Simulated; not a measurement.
**Run report: C2H4ClFSi, molecular dynamics (part 1 of 6)**

C2H4ClFSi, computed with RKS PBE-D4/STO-3G.

It belongs to a series of runs on one base structure; here: dynamics from the start. Figures and captions count atoms from 1; the log counts them from 0 in places.

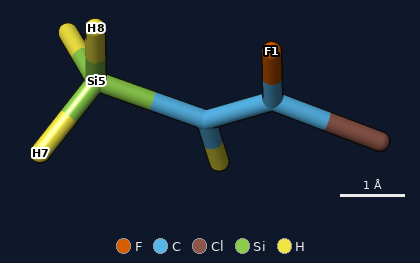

Figure 1. The starting structure (stick view, seen at a tilt; atoms are numbered from 1 in the order of the input). Bond lengths as drawn: C–C 1.36 Å, C–Cl 1.85 Å, C–F 1.36 Å, C–H 1.10 Å, C–Si 1.86 Å and H–Si 1.45 to 1.46 Å.

## The input
```yaml
crystal:
  periodic: [false, false, false]
  atoms:
    - { symbol: F, position_ang: [-1.287865, -1.397998, 1.036266] }
    - { symbol: C, position_ang: [-1.299744, -0.092516, 0.658898] }
    - { symbol: Cl, position_ang: [-2.863481, 0.749863, 1.167271] }
    - { symbol: C, position_ang: [-0.320384, 0.564083, -0.010474] }
    - { symbol: Si, position_ang: [1.277774, -0.224255, -0.552202] }
    - { symbol: H, position_ang: [-0.508595, 1.626906, -0.229272] }
    - { symbol: H, position_ang: [2.397749, 0.474194, 0.064421] }
    - { symbol: H, position_ang: [1.289695, -1.622352, -0.151875] }
    - { symbol: H, position_ang: [1.403352, -0.124124, -2.000135] }
basis:
  gaussian: { orbitals: STO-3G }
hamiltonian:
  xc: pbe
  dispersion: d4
md:
  timestep: 0.5
  n_steps: 600
  ensemble: nvt_nose_hoover
  temperature: 1000.0
  initial_velocities: maxwell_boltzmann
  seed: 41219
  nose_hoover: { tau: 300.0, chain_length: 5 }
  temperature_schedule:
    - { n_steps: 150, end_temperature: 1000.0 }
    - { n_steps: 450, end_temperature: 10.0 }
scf:
  lower_state_search: "off"
```

Launch command:
```bash
dft run input.yaml --threads 1 --pin off --max-ram 2048MiB --backend cpu --events-out ev --progress --plain --runs-dir out
```

## Log
```
Engine: dft, x86_64-unknown-linux-gnu
Functional definition: PBE
  parameter kappa = 0.804
  parameter beta = 0.06672455060314922
  exchange = pbe_x(kappa = kappa, mu = beta*pi^2/3)
  correlation = pbe_c(beta = beta)
these checks for a lower state are left out or cut short: stability, starts, cluster_reference, orbital_swaps, neighbouring_geometries, increment
510 factors; integrals over basis functions are off by at most 9.1e-6 eV
mean field evaluation 1: about -24944.7767 eV, gradient 3.0e1 eV
mean field evaluation 2: about -24934.6913 eV, gradient 6.2e1 eV
mean field evaluation 4: about -24947.8902 eV, gradient 1.9e0 eV
mean field evaluation 8: about -24947.8114 eV, gradient 6.6e-2 eV
mean field -24947.81144503 eV, -916.8151603708 hartree, gradient 5.7e-6 eV, S^2 0.000000; 0 other end points of the search recorded, 0 dependent functions left out
the calculation of the forces begins
reference -24947.81146512 eV, -916.8151611093 hartree; 28, 28 occupied and 9, 9 virtual orbitals, 510 factors
md step     0: t =     0.00 fs  T =  1000.0 K (target 1000.0 K)  F+E_penalty+E_count = -24948.01162789 eV  E_kin = 0.904820 eV  conserved = -24947.10680790 eV  (13 SCF iters)
these checks for a lower state are left out or cut short: stability, starts, cluster_reference, orbital_swaps, neighbouring_geometries, increment
510 factors; integrals over basis functions are off by at most 9.5e-6 eV
mean field evaluation 16: about -24947.8777 eV, gradient 9.3e-1 eV
mean field -24947.78999532 eV, -916.8143721086 hartree, gradient 1.9e-6 eV, S^2 0.000000; 0 other end points of the search recorded, 0 dependent functions left out
the calculation of the forces begins
reference -24947.79001537 eV, -916.8143728454 hartree; 28, 28 occupied and 9, 9 virtual orbitals, 510 factors
md step     1: t =     0.50 fs  T =   976.9 K (target 1000.0 K)  F+E_penalty+E_count = -24947.99041870 eV  E_kin = 0.883909 eV  conserved = -24947.10650946 eV  (20 SCF iters, 3 dispersion substeps)
[... from here on the SCF iterations and repeated set-up lines of each step are left out, up to the last step ...]
md step     2: t =     1.00 fs  T =   912.1 K (target 1000.0 K)  F+E_penalty+E_count = -24947.93085007 eV  E_kin = 0.825256 eV  conserved = -24947.10559401 eV  (20 SCF iters, 3 dispersion substeps)
md step     3: t =     1.50 fs  T =   821.0 K (target 1000.0 K)  F+E_penalty+E_count = -24947.84720942 eV  E_kin = 0.742894 eV  conserved = -24947.10431607 eV  (20 SCF iters, 3 dispersion substeps)
md step     4: t =     2.00 fs  T =   725.2 K (target 1000.0 K)  F+E_penalty+E_count = -24947.75926602 eV  E_kin = 0.656157 eV  conserved = -24947.10311091 eV  (20 SCF iters, 3 dispersion substeps)
md step     5: t =     2.50 fs  T =   644.6 K (target 1000.0 K)  F+E_penalty+E_count = -24947.68564782 eV  E_kin = 0.583250 eV  conserved = -24947.10240173 eV  (20 SCF iters, 3 dispersion substeps)
md step     6: t =     3.00 fs  T =   591.4 K (target 1000.0 K)  F+E_penalty+E_count = -24947.63747188 eV  E_kin = 0.535100 eV  conserved = -24947.10237851 eV  (20 SCF iters, 3 dispersion substeps)
md step     7: t =     3.50 fs  T =   566.4 K (target 1000.0 K)  F+E_penalty+E_count = -24947.61542583 eV  E_kin = 0.512520 eV  conserved = -24947.10291679 eV  (20 SCF iters, 3 dispersion substeps)
md step     8: t =     4.00 fs  T =   561.3 K (target 1000.0 K)  F+E_penalty+E_count = -24947.61151895 eV  E_kin = 0.507851 eV  conserved = -24947.10368374 eV  (20 SCF iters, 3 dispersion substeps)
md step     9: t =     4.50 fs  T =   563.3 K (target 1000.0 K)  F+E_penalty+E_count = -24947.61397765 eV  E_kin = 0.509654 eV  conserved = -24947.10434498 eV  (20 SCF iters, 3 dispersion substeps)
md step    10: t =     5.00 fs  T =   561.0 K (target 1000.0 K)  F+E_penalty+E_count = -24947.61232433 eV  E_kin = 0.507642 eV  conserved = -24947.10471144 eV  (20 SCF iters, 3 dispersion substeps)
md step    11: t =     5.50 fs  T =   547.8 K (target 1000.0 K)  F+E_penalty+E_count = -24947.60039615 eV  E_kin = 0.495670 eV  conserved = -24947.10476396 eV  (20 SCF iters, 3 dispersion substeps)
md step    12: t =     6.00 fs  T =   522.0 K (target 1000.0 K)  F+E_penalty+E_count = -24947.57682487 eV  E_kin = 0.472281 eV  conserved = -24947.10459104 eV  (20 SCF iters, 3 dispersion substeps)
md step    13: t =     6.50 fs  T =   485.8 K (target 1000.0 K)  F+E_penalty+E_count = -24947.54384732 eV  E_kin = 0.439601 eV  conserved = -24947.10430371 eV  (20 SCF iters, 3 dispersion substeps)
md step    14: t =     7.00 fs  T =   444.0 K (target 1000.0 K)  F+E_penalty+E_count = -24947.50564926 eV  E_kin = 0.401726 eV  conserved = -24947.10399097 eV  (20 SCF iters, 3 dispersion substeps)
md step    15: t =     7.50 fs  T =   401.6 K (target 1000.0 K)  F+E_penalty+E_count = -24947.46698521 eV  E_kin = 0.363361 eV  conserved = -24947.10370336 eV  (21 SCF iters, 3 dispersion substeps)
md step    16: t =     8.00 fs  T =   363.5 K (target 1000.0 K)  F+E_penalty+E_count = -24947.43230381 eV  E_kin = 0.328923 eV  conserved = -24947.10347053 eV  (21 SCF iters, 3 dispersion substeps)
md step    17: t =     8.50 fs  T =   333.8 K (target 1000.0 K)  F+E_penalty+E_count = -24947.40523671 eV  E_kin = 0.302028 eV  conserved = -24947.10330907 eV  (21 SCF iters, 3 dispersion substeps)
md step    18: t =     9.00 fs  T =   315.2 K (target 1000.0 K)  F+E_penalty+E_count = -24947.38831409 eV  E_kin = 0.285201 eV  conserved = -24947.10322518 eV  (21 SCF iters, 3 dispersion substeps)
md step    19: t =     9.50 fs  T =   309.2 K (target 1000.0 K)  F+E_penalty+E_count = -24947.38286723 eV  E_kin = 0.279780 eV  conserved = -24947.10321175 eV  (21 SCF iters, 3 dispersion substeps)
md step    20: t =    10.00 fs  T =   316.1 K (target 1000.0 K)  F+E_penalty+E_count = -24947.38912910 eV  E_kin = 0.286010 eV  conserved = -24947.10325634 eV  (20 SCF iters, 3 dispersion substeps)
md step    21: t =    10.50 fs  T =   335.1 K (target 1000.0 K)  F+E_penalty+E_count = -24947.40638626 eV  E_kin = 0.303172 eV  conserved = -24947.10336667 eV  (20 SCF iters, 3 dispersion substeps)
md step    22: t =    11.00 fs  T =   364.1 K (target 1000.0 K)  F+E_penalty+E_count = -24947.43283033 eV  E_kin = 0.329413 eV  conserved = -24947.10358601 eV  (20 SCF iters, 3 dispersion substeps)
md step    23: t =    11.50 fs  T =   399.1 K (target 1000.0 K)  F+E_penalty+E_count = -24947.46492496 eV  E_kin = 0.361149 eV  conserved = -24947.10396493 eV  (21 SCF iters, 3 dispersion substeps)
md step    24: t =    12.00 fs  T =   433.8 K (target 1000.0 K)  F+E_penalty+E_count = -24947.49676111 eV  E_kin = 0.392488 eV  conserved = -24947.10448479 eV  (21 SCF iters, 3 dispersion substeps)
md step    25: t =    12.50 fs  T =   459.4 K (target 1000.0 K)  F+E_penalty+E_count = -24947.52048395 eV  E_kin = 0.415719 eV  conserved = -24947.10500312 eV  (21 SCF iters, 3 dispersion substeps)
md step    26: t =    13.00 fs  T =   468.1 K (target 1000.0 K)  F+E_penalty+E_count = -24947.52853086 eV  E_kin = 0.423509 eV  conserved = -24947.10528746 eV  (21 SCF iters, 3 dispersion substeps)
md step    27: t =    13.50 fs  T =   455.7 K (target 1000.0 K)  F+E_penalty+E_count = -24947.51712713 eV  E_kin = 0.412288 eV  conserved = -24947.10513430 eV  (21 SCF iters, 3 dispersion substeps)
md step    28: t =    14.00 fs  T =   425.6 K (target 1000.0 K)  F+E_penalty+E_count = -24947.48927162 eV  E_kin = 0.385099 eV  conserved = -24947.10449700 eV  (22 SCF iters, 3 dispersion substeps)
md step    29: t =    14.50 fs  T =   389.1 K (target 1000.0 K)  F+E_penalty+E_count = -24947.45529888 eV  E_kin = 0.352099 eV  conserved = -24947.10355187 eV  (22 SCF iters, 3 dispersion substeps)
md step    30: t =    15.00 fs  T =   362.3 K (target 1000.0 K)  F+E_penalty+E_count = -24947.43008036 eV  E_kin = 0.327806 eV  conserved = -24947.10265324 eV  (22 SCF iters, 3 dispersion substeps)
md step    31: t =    15.50 fs  T =   360.1 K (target 1000.0 K)  F+E_penalty+E_count = -24947.42760059 eV  E_kin = 0.325829 eV  conserved = -24947.10217771 eV  (21 SCF iters, 3 dispersion substeps)
md step    32: t =    16.00 fs  T =   390.5 K (target 1000.0 K)  F+E_penalty+E_count = -24947.45526149 eV  E_kin = 0.353366 eV  conserved = -24947.10233086 eV  (21 SCF iters, 3 dispersion substeps)
md step    33: t =    16.50 fs  T =   451.1 K (target 1000.0 K)  F+E_penalty+E_count = -24947.51075594 eV  E_kin = 0.408179 eV  conserved = -24947.10304741 eV  (21 SCF iters, 3 dispersion substeps)
md step    34: t =    17.00 fs  T =   529.9 K (target 1000.0 K)  F+E_penalty+E_count = -24947.58298546 eV  E_kin = 0.479444 eV  conserved = -24947.10405264 eV  (21 SCF iters, 3 dispersion substeps)
md step    35: t =    17.50 fs  T =   609.7 K (target 1000.0 K)  F+E_penalty+E_count = -24947.65613923 eV  E_kin = 0.551670 eV  conserved = -24947.10502961 eV  (21 SCF iters, 3 dispersion substeps)
md step    36: t =    18.00 fs  T =   673.5 K (target 1000.0 K)  F+E_penalty+E_count = -24947.71455680 eV  E_kin = 0.609427 eV  conserved = -24947.10574785 eV  (21 SCF iters, 3 dispersion substeps)
md step    37: t =    18.50 fs  T =   708.4 K (target 1000.0 K)  F+E_penalty+E_count = -24947.74641846 eV  E_kin = 0.641001 eV  conserved = -24947.10609703 eV  (21 SCF iters, 3 dispersion substeps)
md step    38: t =    19.00 fs  T =   707.8 K (target 1000.0 K)  F+E_penalty+E_count = -24947.74570016 eV  E_kin = 0.640402 eV  conserved = -24947.10604281 eV  (21 SCF iters, 3 dispersion substeps)
md step    39: t =    19.50 fs  T =   672.0 K (target 1000.0 K)  F+E_penalty+E_count = -24947.71286686 eV  E_kin = 0.608083 eV  conserved = -24947.10559337 eV  (21 SCF iters, 3 dispersion substeps)
md step    40: t =    20.00 fs  T =   608.8 K (target 1000.0 K)  F+E_penalty+E_count = -24947.65476306 eV  E_kin = 0.550825 eV  conserved = -24947.10480834 eV  (21 SCF iters, 3 dispersion substeps)
md step    41: t =    20.50 fs  T =   531.3 K (target 1000.0 K)  F+E_penalty+E_count = -24947.58360143 eV  E_kin = 0.480697 eV  conserved = -24947.10383001 eV  (21 SCF iters, 3 dispersion substeps)
md step    42: t =    21.00 fs  T =   456.1 K (target 1000.0 K)  F+E_penalty+E_count = -24947.51462085 eV  E_kin = 0.412702 eV  conserved = -24947.10289263 eV  (21 SCF iters, 3 dispersion substeps)
md step    43: t =    21.50 fs  T =   399.2 K (target 1000.0 K)  F+E_penalty+E_count = -24947.46240333 eV  E_kin = 0.361167 eV  conserved = -24947.10225448 eV  (21 SCF iters, 3 dispersion substeps)
md step    44: t =    22.00 fs  T =   371.2 K (target 1000.0 K)  F+E_penalty+E_count = -24947.43690992 eV  E_kin = 0.335887 eV  conserved = -24947.10208070 eV  (21 SCF iters, 3 dispersion substeps)
md step    45: t =    22.50 fs  T =   375.4 K (target 1000.0 K)  F+E_penalty+E_count = -24947.44096480 eV  E_kin = 0.339701 eV  conserved = -24947.10236234 eV  (21 SCF iters, 3 dispersion substeps)
md step    46: t =    23.00 fs  T =   407.3 K (target 1000.0 K)  F+E_penalty+E_count = -24947.47032877 eV  E_kin = 0.368523 eV  conserved = -24947.10294749 eV  (22 SCF iters, 3 dispersion substeps)
md step    47: t =    23.50 fs  T =   457.0 K (target 1000.0 K)  F+E_penalty+E_count = -24947.51595900 eV  E_kin = 0.413508 eV  conserved = -24947.10364223 eV  (22 SCF iters, 3 dispersion substeps)
md step    48: t =    24.00 fs  T =   512.7 K (target 1000.0 K)  F+E_penalty+E_count = -24947.56698921 eV  E_kin = 0.463940 eV  conserved = -24947.10429730 eV  (22 SCF iters, 3 dispersion substeps)
md step    49: t =    24.50 fs  T =   563.2 K (target 1000.0 K)  F+E_penalty+E_count = -24947.61312149 eV  E_kin = 0.509604 eV  conserved = -24947.10483037 eV  (22 SCF iters, 3 dispersion substeps)
md step    50: t =    25.00 fs  T =   599.3 K (target 1000.0 K)  F+E_penalty+E_count = -24947.64603795 eV  E_kin = 0.542222 eV  conserved = -24947.10519900 eV  (21 SCF iters, 3 dispersion substeps)
md step    51: t =    25.50 fs  T =   614.8 K (target 1000.0 K)  F+E_penalty+E_count = -24947.66019493 eV  E_kin = 0.556294 eV  conserved = -24947.10535900 eV  (21 SCF iters, 3 dispersion substeps)
md step    52: t =    26.00 fs  T =   607.7 K (target 1000.0 K)  F+E_penalty+E_count = -24947.65353978 eV  E_kin = 0.549821 eV  conserved = -24947.10525401 eV  (21 SCF iters, 3 dispersion substeps)
md step    53: t =    26.50 fs  T =   580.3 K (target 1000.0 K)  F+E_penalty+E_count = -24947.62829972 eV  E_kin = 0.525064 eV  conserved = -24947.10484705 eV  (21 SCF iters, 3 dispersion substeps)
md step    54: t =    27.00 fs  T =   540.3 K (target 1000.0 K)  F+E_penalty+E_count = -24947.59138155 eV  E_kin = 0.488883 eV  conserved = -24947.10418200 eV  (21 SCF iters, 3 dispersion substeps)
md step    55: t =    27.50 fs  T =   499.3 K (target 1000.0 K)  F+E_penalty+E_count = -24947.55348925 eV  E_kin = 0.451805 eV  conserved = -24947.10343672 eV  (22 SCF iters, 3 dispersion substeps)
md step    56: t =    28.00 fs  T =   470.0 K (target 1000.0 K)  F+E_penalty+E_count = -24947.52629806 eV  E_kin = 0.425228 eV  conserved = -24947.10288829 eV  (22 SCF iters, 3 dispersion substeps)
md step    57: t =    28.50 fs  T =   461.3 K (target 1000.0 K)  F+E_penalty+E_count = -24947.51825509 eV  E_kin = 0.417360 eV  conserved = -24947.10277701 eV  (21 SCF iters, 3 dispersion substeps)
md step    58: t =    29.00 fs  T =   475.1 K (target 1000.0 K)  F+E_penalty+E_count = -24947.53105077 eV  E_kin = 0.429856 eV  conserved = -24947.10314232 eV  (21 SCF iters, 3 dispersion substeps)
md step    59: t =    29.50 fs  T =   505.4 K (target 1000.0 K)  F+E_penalty+E_count = -24947.55908384 eV  E_kin = 0.457320 eV  conserved = -24947.10378135 eV  (20 SCF iters, 3 dispersion substeps)
md step    60: t =    30.00 fs  T =   541.7 K (target 1000.0 K)  F+E_penalty+E_count = -24947.59245966 eV  E_kin = 0.490168 eV  conserved = -24947.10438555 eV  (20 SCF iters, 3 dispersion substeps)
md step    61: t =    30.50 fs  T =   573.6 K (target 1000.0 K)  F+E_penalty+E_count = -24947.62154313 eV  E_kin = 0.518974 eV  conserved = -24947.10474489 eV  (21 SCF iters, 3 dispersion substeps)
md step    62: t =    31.00 fs  T =   594.1 K (target 1000.0 K)  F+E_penalty+E_count = -24947.64015346 eV  E_kin = 0.537574 eV  conserved = -24947.10484281 eV  (21 SCF iters, 3 dispersion substeps)
md step    63: t =    31.50 fs  T =   600.7 K (target 1000.0 K)  F+E_penalty+E_count = -24947.64598148 eV  E_kin = 0.543547 eV  conserved = -24947.10478878 eV  (20 SCF iters, 3 dispersion substeps)
md step    64: t =    32.00 fs  T =   593.4 K (target 1000.0 K)  F+E_penalty+E_count = -24947.63914551 eV  E_kin = 0.536914 eV  conserved = -24947.10467768 eV  (20 SCF iters, 3 dispersion substeps)
md step    65: t =    32.50 fs  T =   573.5 K (target 1000.0 K)  F+E_penalty+E_count = -24947.62086806 eV  E_kin = 0.518891 eV  conserved = -24947.10451351 eV  (20 SCF iters, 3 dispersion substeps)
md step    66: t =    33.00 fs  T =   543.5 K (target 1000.0 K)  F+E_penalty+E_count = -24947.59338821 eV  E_kin = 0.491767 eV  conserved = -24947.10424616 eV  (21 SCF iters, 3 dispersion substeps)
md step    67: t =    33.50 fs  T =   507.8 K (target 1000.0 K)  F+E_penalty+E_count = -24947.56064681 eV  E_kin = 0.459503 eV  conserved = -24947.10385344 eV  (21 SCF iters, 3 dispersion substeps)
md step    68: t =    34.00 fs  T =   473.0 K (target 1000.0 K)  F+E_penalty+E_count = -24947.52855973 eV  E_kin = 0.427958 eV  conserved = -24947.10339101 eV  (21 SCF iters, 3 dispersion substeps)
md step    69: t =    34.50 fs  T =   446.5 K (target 1000.0 K)  F+E_penalty+E_count = -24947.50415209 eV  E_kin = 0.404041 eV  conserved = -24947.10297604 eV  (21 SCF iters, 3 dispersion substeps)
md step    70: t =    35.00 fs  T =   435.4 K (target 1000.0 K)  F+E_penalty+E_count = -24947.49376727 eV  E_kin = 0.393974 eV  conserved = -24947.10273333 eV  (21 SCF iters, 3 dispersion substeps)
md step    71: t =    35.50 fs  T =   443.6 K (target 1000.0 K)  F+E_penalty+E_count = -24947.50113954 eV  E_kin = 0.401411 eV  conserved = -24947.10274343 eV  (21 SCF iters, 3 dispersion substeps)
md step    72: t =    36.00 fs  T =   471.0 K (target 1000.0 K)  F+E_penalty+E_count = -24947.52610471 eV  E_kin = 0.426176 eV  conserved = -24947.10302320 eV  (21 SCF iters, 3 dispersion substeps)
md step    73: t =    36.50 fs  T =   512.8 K (target 1000.0 K)  F+E_penalty+E_count = -24947.56430733 eV  E_kin = 0.463960 eV  conserved = -24947.10352940 eV  (21 SCF iters, 3 dispersion substeps)
md step    74: t =    37.00 fs  T =   560.3 K (target 1000.0 K)  F+E_penalty+E_count = -24947.60785660 eV  E_kin = 0.506956 eV  conserved = -24947.10417824 eV  (21 SCF iters, 3 dispersion substeps)
md step    75: t =    37.50 fs  T =   602.5 K (target 1000.0 K)  F+E_penalty+E_count = -24947.64667183 eV  E_kin = 0.545197 eV  conserved = -24947.10485802 eV  (20 SCF iters, 3 dispersion substeps)
md step    76: t =    38.00 fs  T =   628.2 K (target 1000.0 K)  F+E_penalty+E_count = -24947.67032085 eV  E_kin = 0.568389 eV  conserved = -24947.10542847 eV  (20 SCF iters, 3 dispersion substeps)
md step    77: t =    38.50 fs  T =   628.0 K (target 1000.0 K)  F+E_penalty+E_count = -24947.67030021 eV  E_kin = 0.568189 eV  conserved = -24947.10572437 eV  (20 SCF iters, 3 dispersion substeps)
md step    78: t =    39.00 fs  T =   597.7 K (target 1000.0 K)  F+E_penalty+E_count = -24947.64264351 eV  E_kin = 0.540788 eV  conserved = -24947.10558353 eV  (20 SCF iters, 3 dispersion substeps)
md step    79: t =    39.50 fs  T =   540.7 K (target 1000.0 K)  F+E_penalty+E_count = -24947.59034505 eV  E_kin = 0.489260 eV  conserved = -24947.10492099 eV  (20 SCF iters, 3 dispersion substeps)
md step    80: t =    40.00 fs  T =   469.2 K (target 1000.0 K)  F+E_penalty+E_count = -24947.52444512 eV  E_kin = 0.424546 eV  conserved = -24947.10383187 eV  (20 SCF iters, 3 dispersion substeps)
md step    81: t =    40.50 fs  T =   401.9 K (target 1000.0 K)  F+E_penalty+E_count = -24947.46230712 eV  E_kin = 0.363678 eV  conserved = -24947.10264667 eV  (20 SCF iters, 3 dispersion substeps)
md step    82: t =    41.00 fs  T =   358.9 K (target 1000.0 K)  F+E_penalty+E_count = -24947.42243933 eV  E_kin = 0.324698 eV  conserved = -24947.10183365 eV  (20 SCF iters, 3 dispersion substeps)
md step    83: t =    41.50 fs  T =   353.4 K (target 1000.0 K)  F+E_penalty+E_count = -24947.41740027 eV  E_kin = 0.319806 eV  conserved = -24947.10175796 eV  (21 SCF iters, 3 dispersion substeps)
md step    84: t =    42.00 fs  T =   387.0 K (target 1000.0 K)  F+E_penalty+E_count = -24947.44837026 eV  E_kin = 0.350160 eV  conserved = -24947.10244949 eV  (21 SCF iters, 3 dispersion substeps)
md step    85: t =    42.50 fs  T =   448.1 K (target 1000.0 K)  F+E_penalty+E_count = -24947.50471482 eV  E_kin = 0.405457 eV  conserved = -24947.10358338 eV  (21 SCF iters, 3 dispersion substeps)
md step    86: t =    43.00 fs  T =   517.8 K (target 1000.0 K)  F+E_penalty+E_count = -24947.56882053 eV  E_kin = 0.468560 eV  conserved = -24947.10468774 eV  (21 SCF iters, 3 dispersion substeps)
md step    87: t =    43.50 fs  T =   577.3 K (target 1000.0 K)  F+E_penalty+E_count = -24947.62320543 eV  E_kin = 0.522347 eV  conserved = -24947.10540225 eV  (22 SCF iters, 3 dispersion substeps)
md step    88: t =    44.00 fs  T =   613.6 K (target 1000.0 K)  F+E_penalty+E_count = -24947.65614324 eV  E_kin = 0.555218 eV  conserved = -24947.10559730 eV  (22 SCF iters, 3 dispersion substeps)
md step    89: t =    44.50 fs  T =   622.6 K (target 1000.0 K)  F+E_penalty+E_count = -24947.66389184 eV  E_kin = 0.563357 eV  conserved = -24947.10534026 eV  (22 SCF iters, 3 dispersion substeps)
md step    90: t =    45.00 fs  T =   607.9 K (target 1000.0 K)  F+E_penalty+E_count = -24947.64987307 eV  E_kin = 0.550018 eV  conserved = -24947.10479523 eV  (22 SCF iters, 3 dispersion substeps)
md step    91: t =    45.50 fs  T =   578.2 K (target 1000.0 K)  F+E_penalty+E_count = -24947.62221183 eV  E_kin = 0.523136 eV  conserved = -24947.10414653 eV  (22 SCF iters, 3 dispersion substeps)
md step    92: t =    46.00 fs  T =   544.3 K (target 1000.0 K)  F+E_penalty+E_count = -24947.59085410 eV  E_kin = 0.492493 eV  conserved = -24947.10355763 eV  (22 SCF iters, 3 dispersion substeps)
md step    93: t =    46.50 fs  T =   516.2 K (target 1000.0 K)  F+E_penalty+E_count = -24947.56493592 eV  E_kin = 0.467094 eV  conserved = -24947.10315724 eV  (22 SCF iters, 3 dispersion substeps)
md step    94: t =    47.00 fs  T =   500.8 K (target 1000.0 K)  F+E_penalty+E_count = -24947.55069687 eV  E_kin = 0.453101 eV  conserved = -24947.10302747 eV  (21 SCF iters, 3 dispersion substeps)
```

Time and hardware: the PBE-D4/STO-3G dynamics run behind this (9 atoms in its input) needed 8 min on one thread of Intel Xeon 6975P-C (Granite Rapids). The host was shared, and the program was a development build.
